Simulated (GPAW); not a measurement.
# Rh L₃-edge XANES of LiRh (P-6m2)

What does one-electron theory with a core hole give for the Rh L₃ edge of LiRh (P-6m2)?

Main program and level: GPAW 26.7.0; X-ray absorption from dipole matrix elements to empty bands, plane-wave PAW LDA.

## Step 1: The structure

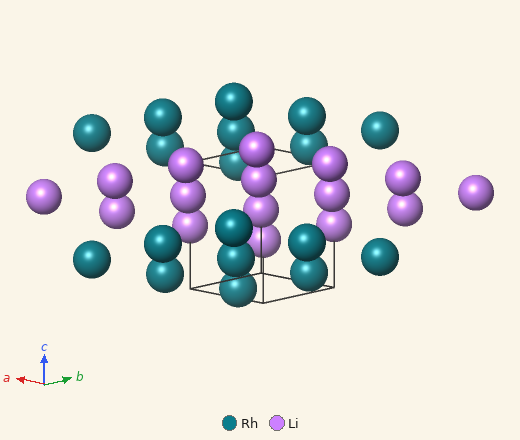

The starting structure, seen from a free direction (rhodium blue, lithium purple). 3×3×1 cells are drawn. Some periodic images of atoms are drawn too.

Structure file:

```cif
data_structure
_symmetry_space_group_name_H-M 'P-6m2'
_symmetry_Int_Tables_number 187
_cell_length_a 2.6523
_cell_length_b 2.6523
_cell_length_c 4.3266
_cell_angle_alpha 90.000
_cell_angle_beta 90.000
_cell_angle_gamma 120.000
_cell_volume 26.36
loop_
_atom_site_label
_atom_site_type_symbol
_atom_site_symmetry_multiplicity
_atom_site_Wyckoff_symbol
_atom_site_fract_x
_atom_site_fract_y
_atom_site_fract_z
_atom_site_occupancy
Rh1 Rh 1 e 0.66667 0.33333 0.00000 1
Li1 Li 1 b 0.00000 0.00000 0.50000 1
```

## Step 2: Ground state of the crystal

A plain self-consistent run shows whether there is a gap, which decides the set-up of the core-hole run.

scf.py reads:

```python
import numpy as np
from ase import Atoms
from ase.parallel import parprint, paropen
from gpaw import GPAW, PW, FermiDirac, Mixer, MixerDif, setup_paths
from gpaw.test import gen
setup_paths.insert(0, '.')
gen('Rh', name='nch2p', xcname='LDA', corehole=(2, 1, 0), write_xml=True)
from gpaw.mpi import world
world.barrier()

atoms = Atoms('RhLi',
    cell=[[2.65230046, 0, 0],
     [-1.32615023, 2.29695958, 0],
     [0, 0, 4.32660441]],
    scaled_positions=[[0.66666667, 0.33333333, 0],
     [0, 0, 0.5]],
    pbc=True)
atoms.calc = calc = GPAW(legacy_gpaw=True, mode=PW(500, force_complex_dtype=True), xc='LDA', setups={0: 'nch2p'},
    kpts={'size': (11, 11, 6), 'gamma': True}, occupations=FermiDirac(0.05),
    charge=0, mixer=Mixer(0.1, 5, 50), maxiter=150,
    convergence={'density': 0.0001, 'eigenstates': 1e-6}, txt='scf.txt')
energy = atoms.get_potential_energy() + calc.get_reference_energy()
ef = calc.get_fermi_level()
out = dict(energy=energy, fermi=ef, forces=atoms.get_forces().tolist())
parprint(f'all-electron energy {energy:.4f} eV, Fermi level {ef:.4f} eV')
ev = np.array([[calc.get_eigenvalues(k, s) for k in range(len(calc.get_ibz_k_points()))] for s in range(calc.get_number_of_spins())])
out['homo'], out['lumo'], out['counts'] = ev[ev < ef].max(), ev[ev > ef].min(), sorted(set((ev < ef).sum((0, 2)).tolist()))
out['filled'] = (ev[:, 0] < ef).sum(1).tolist()
import json
with paropen('out.json', 'w') as f:
    json.dump(out, f)
```

Command:

```sh
$ OMP_NUM_THREADS=1 mpirun -n 4 gpaw python scf.py
```

Numbers of over 12 decimals in the logs are rounded to 6 here.

Output:

```text
Input parameters:
  convergence: {density: 0.0001,
                eigenstates: 1e-06}
  kpts: {gamma: True,
         size: (11, 11, 6)}
  maxiter: 150
  mixer: {backend: pulay,
          beta: 0.1,
          method: separate,
          nmaxold: 5,
          weight: 50}
  mode: {ecut: 500.0,
         force_complex_dtype: True,
         name: pw}
  occupations: {fixmagmom: False,
                name: fermi-dirac,
                width: 0.05}
  setups: {0: nch2p}

Initialize ...

[... PAW data sets ...]

Reference energy: -130208.739029  # eV

Spin-paired calculation

[... convergence settings ...]
Symmetries present (total): 4
  [... symmetry matrices ...]

726 k-points: 11 x 11 x 6 Monkhorst-Pack grid + [0.000000,0.000000,1/12]
144 k-points in the irreducible part of the Brillouin zone
       k-points in crystal coordinates                weights
   0:     0.00000000    0.00000000    0.00000000          1/726
   1:     0.00000000    0.00000000    0.16666667          2/726
   2:     0.00000000    0.00000000    0.33333333          2/726
   3:     0.00000000    0.00000000    0.50000000          1/726
   4:     0.00000000    0.09090909    0.00000000          2/726
   5:     0.00000000    0.09090909    0.16666667          4/726
   6:     0.00000000    0.09090909    0.33333333          4/726
   7:     0.00000000    0.09090909    0.50000000          2/726
   8:     0.00000000    0.18181818    0.00000000          2/726
   9:     0.00000000    0.18181818    0.16666667          4/726
          ...
 143:     0.45454545    0.45454545    0.50000000          4/726

Wave functions: Plane wave expansion
  Cutoff energy: 500.000 eV
  Number of coefficients (min, max): 658, 687
  Pulay-stress correction: 0.000000 eV/Ang^3 (de/decut=0.000000)
  Using FFTW library
  Wavefunction extrapolation:
    Improved wavefunction reuse through dual PAW basis

Occupation numbers: Fermi-Dirac:
  width: 0.0500  # eV

Eigensolver
   Davidson(niter=2)

Densities:
  Coarse grid: 14*14*24 grid
  Fine grid: 28*28*48 grid
  Total Charge: 0.000000

Density mixing:
  Method: separate
  Backend: pulay
  Linear mixing parameter: 0.1
  old densities: 5
  Width of damping distribution: 1.1
  Damping of long wavelength oscillations: 50

[... Hamiltonian set-up ...]
Number of atoms: 2
Number of atomic orbitals: 16
Number of bands in calculation: 14
Number of valence electrons: 16
Bands to converge: occupied

... initialized

Initializing position-dependent things.

Density initialized from atomic densities
Creating initial wave functions:
  14 bands from LCAO basis set

       Li

           Rh

Atomic positions and initial magnetic moments

Positions:
   0 Rh     1.326150    0.765653    0.000000    ( 0.0000,  0.0000,  0.0000)
   1 Li     0.000000    0.000000    2.163302    ( 0.0000,  0.0000,  0.0000)

Unit cell:
           periodic     x           y           z      points  spacing
  1. axis:    yes    2.652300    0.000000    0.000000    14     0.1641
  2. axis:    yes   -1.326150    2.296960    0.000000    14     0.1641
  3. axis:    yes    0.000000    0.000000    4.326604    24     0.1803

  Lengths:   2.652300   2.652300   4.326604
  Angles:   90.000000  90.000000 120.000000

Effective grid spacing dv^(1/3) = 0.1776

iter:   1   -12.327002
iter:   2   -11.548550   -1.58  -1.15
iter:   3   -11.145487   -1.48  -1.34
iter:   4   -11.118801   -3.00  -1.68
iter:   5   -11.094228   -2.44  -1.80
iter:   6   -11.093009   -3.13  -2.23
iter:   7   -11.091527c  -3.32  -2.38
iter:   8   -11.091311c  -4.33  -3.07
iter:   9   -11.091316c  -4.36  -3.12
iter:  10   -11.091303c  -5.30  -3.46
iter:  11   -11.091304c  -5.94  -3.83
iter:  12   -11.091308c  -5.82  -3.87
iter:  13   -11.091308c  -7.19c -4.07c

Converged after 13 iterations.

Dipole moment: (2.962238, -1.710249, -0.000000) |e|*Ang

Energy contributions relative to reference atoms: (reference = -130208.739029)

Kinetic:         -2.005368
Potential:       +0.536702
External:        +0.000000
XC:              -9.454697
Entropy (-ST):   -0.014366
Local:           -0.160762
SIC:             +0.000000
--------------------------
Free energy:    -11.098490
Extrapolated:   -11.091308

Showing only first 2 kpts
 Kpt  Band  Eigenvalues  Occupancy
  0     6      4.02911    2.00000
  0     7      6.35009    0.00165
  0     8      6.35009    0.00165
  0     9      6.84525    0.00000

  1     6      4.03133    2.00000
  1     7      6.26084    0.00979
  1     8      6.34159    0.00196
  1     9      6.34159    0.00196

Fermi level: 5.99513

No gap
No difference between direct/indirect transitions

Forces in eV/Ang:
  0 Rh    0.00000   -0.00000    0.00000
  1 Li    0.00000   -0.00000    0.00000
Scalar-relativistic atomic LDA calculation for Rh (Rhodium, Z=45)
Core hole in 2p state (2p occupation: 6.0)
750 radial gridpoints.
|------------------------------------------------|
|------------------------------------------------|
[... the atom generator's iteration count ...]

Energy contributions:
-------------------------
Kinetic:    +4943.601068
XC:          -133.806820
Potential:  -9587.541699
-------------------------
Total:      -4777.747452

state      eigenvalue         ekin         rmax
-----------------------------------------------
1s^2.0 :  -844.799541  1071.642816        0.021
2s^2.0 :  -122.540305   219.243051        0.120
2p^6.0 :  -109.972650   210.247043        0.096
3s^2.0 :   -21.878604    59.694416        0.352
3p^6.0 :   -17.734596    55.436348        0.345
3d^10.0:   -11.061686    49.656667        0.291
4s^2.0 :    -3.031369    14.629350        0.880
4p^6.0 :    -1.857314    12.004495        0.942
4d^8.0 :    -0.225910     6.142971        1.148
5s^1.0 :    -0.168376     1.344051        2.632
5p^0.0 :    -0.035593     0.523604        3.767
-----------------------------------------------
(units: Bohr and Hartree)

Generating PAW setup
Kinetic energy of the core from tauc = 4931.10619590688
Cutoffs:
rc(s)=2.400
rc(p)=2.610
rc(d)=2.350
rc(vbar)=2.390
rc(comp)=2.290
rc(nct)=2.610

Kinetic energy of the core states: 4821.086280
Charge: 0.0
Core electrons: 30.0
Valence electrons: 15.0
Pseudo-core charge: 0.089799
Shape function alpha=1.907
Pseudo-electron charge 5.883407
state    eigenvalue         norm
--------------------------------
5s(1) :    -0.168376     1.017377
*s    :     0.831624
4p(6) :    -1.857314     0.120652
5p(0) :    -0.035593     0.998302
4d(8) :    -0.225910     0.506540
*d    :     0.774090
--------------------------------

Diagonalizing with gridspacing h=0.050

state   all-electron     PAW
-------------------------------
5s:      -0.168376    -0.168508
4p:      -1.857314    -1.857524
4d:      -0.225910    -0.226752
*f:                    0.069742
-------------------------------
all-electron energy -130219.8303 eV, Fermi level 5.9951 eV
```

It took 16 s on 4 MPI ranks of Intel Xeon Platinum 8259CL at 2.50GHz (Skylake/Cascade Lake), shared host; peak memory 0.17 GiB; 64 s of CPU time.

The mesh shows no gap, so the system is treated as a metal and the core electron is put at the Fermi level (neutral cell).

## Step 3: Spectrum without a core hole, Rh atom 1

This cheap baseline ignores the attraction of the hole: it shows the absorber's empty states as they are in the ground state. The data set with a hole of occupation 0 only carries the core orbital.

The absorber has 6 Li at 2.65 Å and 6 Rh at 2.65 Å (anticuboctahedral, as in hcp, site symmetry -6m2).

xas.py reads:

```python
import numpy as np
from ase import Atoms
from ase.parallel import parprint, paropen
from gpaw import GPAW, PW, FermiDirac, Mixer, MixerDif, setup_paths
from gpaw.test import gen
setup_paths.insert(0, '.')
gen('Rh', name='nch2p', xcname='LDA', corehole=(2, 1, 0), write_xml=True)
from gpaw.mpi import world
world.barrier()

atoms = Atoms('RhLi',
    cell=[[2.65230046, 0, 0],
     [-1.32615023, 2.29695958, 0],
     [0, 0, 4.32660441]],
    scaled_positions=[[0.66666667, 0.33333333, 0],
     [0, 0, 0.5]],
    pbc=True)
atoms.calc = calc = GPAW(legacy_gpaw=True, mode=PW(500, force_complex_dtype=True), xc='LDA', setups={0: 'nch2p'},
    kpts={'size': (15, 15, 8), 'gamma': True}, occupations=FermiDirac(0.1),
    charge=0, mixer=Mixer(0.1, 5, 50), maxiter=150,
    convergence={'density': 0.0001, 'eigenstates': 1e-6}, txt='scf.txt')
energy = atoms.get_potential_energy() + calc.get_reference_energy()
ef = calc.get_fermi_level()
out = dict(energy=energy, fermi=ef, forces=atoms.get_forces().tolist())
parprint(f'all-electron energy {energy:.4f} eV, Fermi level {ef:.4f} eV')
ev = np.array([[calc.get_eigenvalues(k, s) for k in range(len(calc.get_ibz_k_points()))] for s in range(calc.get_number_of_spins())])
out['homo'], out['lumo'], out['counts'] = ev[ev < ef].max(), ev[ev > ef].min(), sorted(set((ev < ef).sum((0, 2)).tolist()))
out['filled'] = (ev[:, 0] < ef).sum(1).tolist()

from ase.units import Ha
from gpaw.xas import dipole_matrix_elements
nb = int(calc.get_number_of_electrons() / 2) + 24
top = nb
nscf = calc.fixed_density(kpts={'size': (7, 7, 4), 'gamma': True},
    convergence={'eigenstates': 1.0}, txt='nscf.txt')
nscf.diagonalize_full_hamiltonian(nbands=nb)
cell = atoms.cell.array
ops = [cell.T @ U.T @ np.linalg.inv(cell.T) for U in nscf.wfs.kd.symmetry.op_scc]
E = np.arange(-25, 34, 0.1)
fwhm = np.interp(E, [4, 25], [2.13, 3.5])
Y, X, zero, highest = 0, 0, 1e9, 1e9
for spin in range(nscf.get_number_of_spins()):
    wfs = nscf.wfs
    mine = wfs.bd.get_slice()  # this rank's bands
    A = dipole_matrix_elements(wfs.setups[0])
    eps = np.zeros((wfs.kd.nibzkpts, nb))
    d = np.zeros((3, A.shape[1], wfs.kd.nibzkpts, nb), complex)
    for kpt in wfs.kpt_u:
        if kpt.s == spin and 0 in kpt.P_ani:
            eps[kpt.k, mine] = kpt.eps_n * Ha
            d[:, :, kpt.k, mine] = (kpt.weight * wfs.nspins / 2) ** 0.5 * np.inner(A, kpt.P_ani[0])
    world.sum(eps)
    world.sum(d)
    T = np.einsum('amkn,bmkn->abkn', d, d.conj()).real
    T = sum(np.einsum('ai,ijkn,bj->abkn', R, T, R) for R in ops) / len(ops)
    empty = eps > ef
    zero, highest = min(zero, eps[empty].min()), min(highest, eps[:, top - 1].min())
    lines = [(eps, T, empty)] if spin == 0 else lines + [(eps, T, empty)]
for eps, T, empty in lines:
    f = np.einsum('aakn->akn', T).reshape(3, -1)
    x = eps.ravel() - zero
    w = np.interp(x, E, fwhm) / 2.35482
    g = np.exp(-0.5 * ((E[:, None] - x) / w) ** 2) / (w * (2 * np.pi) ** 0.5)
    Y = Y + (f * empty.ravel()) @ g.T
    X = X + (f * ~empty.ravel()) @ g.T
out.update(E=E.round(2).tolist(), xas=Y.tolist(), xes=X.tolist(), zero=zero, valid=highest - zero, nk=len(eps), nb=nb)
for i in range(0, len(E), 10):
    parprint(f'{E[i]:7.2f}', *(f'{v:10.3e}' for v in Y[:, i]))
import json
with paropen('out.json', 'w') as f:
    json.dump(out, f)
```

Command:

```sh
$ OMP_NUM_THREADS=1 mpirun -n 4 gpaw python xas.py
```

Output:

```text
Input parameters:
  convergence: {density: 0.0001,
                eigenstates: 1e-06}
  kpts: {gamma: True,
         size: (15, 15, 8)}
  maxiter: 150
  mixer: {backend: pulay,
          beta: 0.1,
          method: separate,
          nmaxold: 5,
          weight: 50}
  mode: {ecut: 500.0,
         force_complex_dtype: True,
         name: pw}
  occupations: {fixmagmom: False,
                name: fermi-dirac,
[...]
*d    :     0.774090
--------------------------------

Diagonalizing with gridspacing h=0.050

state   all-electron     PAW
-------------------------------
5s:      -0.168376    -0.168508
4p:      -1.857314    -1.857524
4d:      -0.225910    -0.226752
*f:                    0.069742
-------------------------------
all-electron energy -130219.8524 eV, Fermi level 6.0975 eV
[...]
32.00  6.045e-06  6.045e-06  6.350e-06
  33.00  6.562e-06  6.562e-06  6.619e-06
[key lines of the parts left out:]
Converged after 12 iterations.
Dipole moment: (2.951894, -1.704277, -0.000000) |e|*Ang
Free energy:    -11.134342
Fermi level: 6.09747
```

The job ended after 31 s (4 MPI ranks; peak memory 0.24 GiB; 2 min of CPU time).

The Rh L₃ spectrum, Rh atom 1, no core hole (energy from the lowest empty level; intensity scaled to a mean of 1 over the first 20 eV; polarised curves are means over the symmetry-equivalent atoms):

```csv
E (eV),isotropic,ε ⊥ c,ε ∥ c
-2.0,0.06,0.05,0.09
-0.5,0.92,0.79,1.17
1.0,2.23,2.48,1.72
2.5,1.75,1.99,1.26
4.0,0.92,0.94,0.88
5.5,0.63,0.61,0.67
7.0,0.70,0.66,0.79
8.5,0.90,0.81,1.07
10.0,0.86,0.76,1.05
11.5,0.91,0.87,0.98
13.0,1.03,1.01,1.09
14.5,0.92,0.90,0.96
16.0,0.81,0.84,0.75
17.5,0.72,0.82,0.53
19.0,0.67,0.78,0.46
20.5,0.62,0.67,0.53
22.0,0.65,0.65,0.65
23.5,0.63,0.63,0.63
25.0,0.63,0.63,0.64
26.5,0.69,0.67,0.74
28.0,0.70,0.68,0.72
29.5,0.72,0.71,0.73
31.0,0.76,0.74,0.79
```

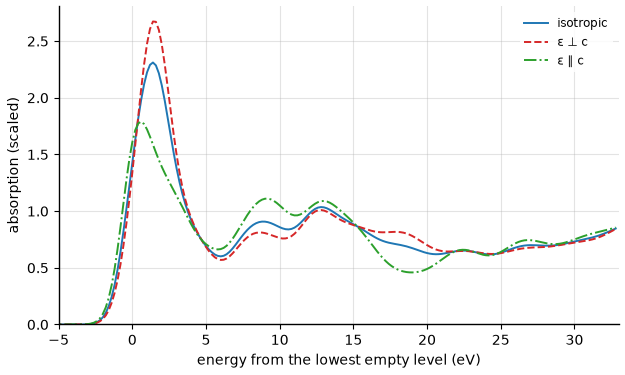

The Rh L₃ edge, Rh atom 1, no core hole: main maxima at 1.4, 8.8 and 12.8 eV.

Main maxima below 30 eV (height): 1.4 eV (2.31), 8.8 eV (0.91) and 12.8 eV (1.04). At an L edge the dipole rule selects empty d (and weakly s) states on the absorber, and the strong line at the onset measures the empty part of its d band.

The same matrix elements for filled bands give the Rh L₃ emission of Rh atom 1 (ground-state approximation; energy from the lowest empty level, largest value 1):

| E (eV) | emission |
| --- | --- |
| -24.0 | 0.00 |
| -22.5 | 0.00 |
| -21.0 | 0.00 |
| -19.5 | 0.00 |
| -18.0 | 0.00 |
| -16.5 | 0.00 |
| -15.0 | 0.00 |
| -13.5 | 0.00 |
| -12.0 | 0.00 |
| -10.5 | 0.00 |
| -9.0 | 0.00 |
| -7.5 | 0.00 |
| -6.0 | 0.05 |
| -4.5 | 0.38 |
| -3.0 | 0.81 |
| -1.5 | 1.00 |
| 0.0 | 0.58 |
| 1.5 | 0.06 |
| 3.0 | 0.00 |

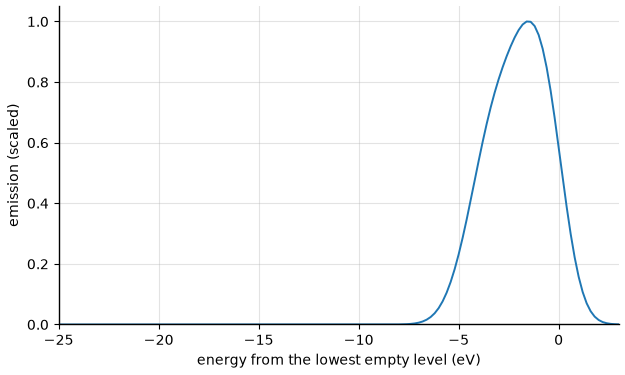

X-ray emission from the filled bands.

Emission maxima: -1.6 eV (1.00).

## Step 4: Reference energy of the supercell

The photon energy needs a difference of total energies, so the cell and mesh of the coming hole run are first run without a hole.

scf.py: that of step 2 with these lines changed.

```diff
@@ -10,11 +10,25 @@
 
-atoms = Atoms('RhLi',
-    cell=[[2.65230046, 0, 0],
-     [-1.32615023, 2.29695958, 0],
-     [0, 0, 4.32660441]],
-    scaled_positions=[[0.66666667, 0.33333333, 0],
-     [0, 0, 0.5]],
+atoms = Atoms('Rh8Li8',
+    cell=[[-3.97845069, 2.29695958, 4.32660441],
+     [3.97845069, -2.29695958, 4.32660441],
+     [2.65230046, 4.59391915, -4.32660441]],
+    scaled_positions=[[0.04166667, 0.20833333, 0.25],
+     [0.54166667, 0.70833333, 0.25],
+     [0.91666667, 0.58333333, 0.5],
+     [0.41666667, 0.08333333, 0.5],
+     [0.29166667, 0.45833333, 0.75],
+     [0.79166667, 0.95833333, 0.75],
+     [0.66666667, 0.33333333, 0],
+     [0.16666667, 0.83333333, 0],
+     [0.25, 0.25, 0],
+     [0.75, 0.75, 0],
+     [0.125, 0.625, 0.25],
+     [0.625, 0.125, 0.25],
+     [0.5, 0.5, 0.5],
+     [0, 0, 0.5],
+     [0.875, 0.375, 0.75],
+     [0.375, 0.875, 0.75]],
     pbc=True)
 atoms.calc = calc = GPAW(legacy_gpaw=True, mode=PW(500, force_complex_dtype=True), xc='LDA', setups={0: 'nch2p'},
-    kpts={'size': (11, 11, 6), 'gamma': True}, occupations=FermiDirac(0.05),
+    kpts={'size': (3, 3, 3), 'gamma': True}, occupations=FermiDirac(0.1),
     charge=0, mixer=Mixer(0.1, 5, 50), maxiter=150,
```

Command:

```sh
$ OMP_NUM_THREADS=1 mpirun -n 4 gpaw python scf.py
```

Output:

```text
Input parameters:
  convergence: {density: 0.0001,
                eigenstates: 1e-06}
  kpts: {gamma: True,
         size: (3, 3, 3)}
  maxiter: 150
  mixer: {backend: pulay,
          beta: 0.1,
          method: separate,
          nmaxold: 5,
          weight: 50}
  mode: {ecut: 500.0,
         force_complex_dtype: True,
         name: pw}
  occupations: {fixmagmom: False,
                name: fermi-dirac,
[...]
<dir> UserWarning: Initial realspace grid (35,35,36) inconsistent with symmetries.
  warnings.warn(
<dir> UserWarning: Using symmetrized grid: (36,36,36).

  warnings.warn('Using symmetrized grid: ({},{},{}).\n'.format(*N_c))
<dir> UserWarning: Initial realspace grid (35,35,36) inconsistent with symmetries.
  warnings.warn(
<dir> UserWarning: Using symmetrized grid: (36,36,36).

  warnings.warn('Using symmetrized grid: ({},{},{}).\n'.format(*N_c))
all-electron energy -1041758.7346 eV, Fermi level 6.0890 eV
[key lines of the parts left out:]
Converged after 16 iterations.
Dipole moment: (0.497430, -0.287192, 0.000001) |e|*Ang
Free energy:    -89.020089
Fermi level: 6.08899
```

The job ended after 59 s (4 MPI ranks; peak memory 0.28 GiB).

Reference energy: -1041758.735 eV with the cores included.

(Continued in part 2 of 3.)

[Banner, clock and machine lines of the logs are left out without a mark of their own.]

[Logs are printed without paths, hosts, clocks, repeated set-up lines and the standing remarks that a program may print on its own settings, such as how far it seeks lower states.]

[Hosts, paths, dates, database ids (printed as entryN), source tags and the programs' standing remarks are cut or masked in the printed files.]

[Lists of maxima count a maximum above −3 eV only where it reaches 4 % of the highest in the window and stands out from its surroundings by 2 % of it (1.5 % where it reaches 55 %); shoulders and weaker maxima are passed over, and of the rest the first, up to two pre-edge ones and the few strongest are named.]
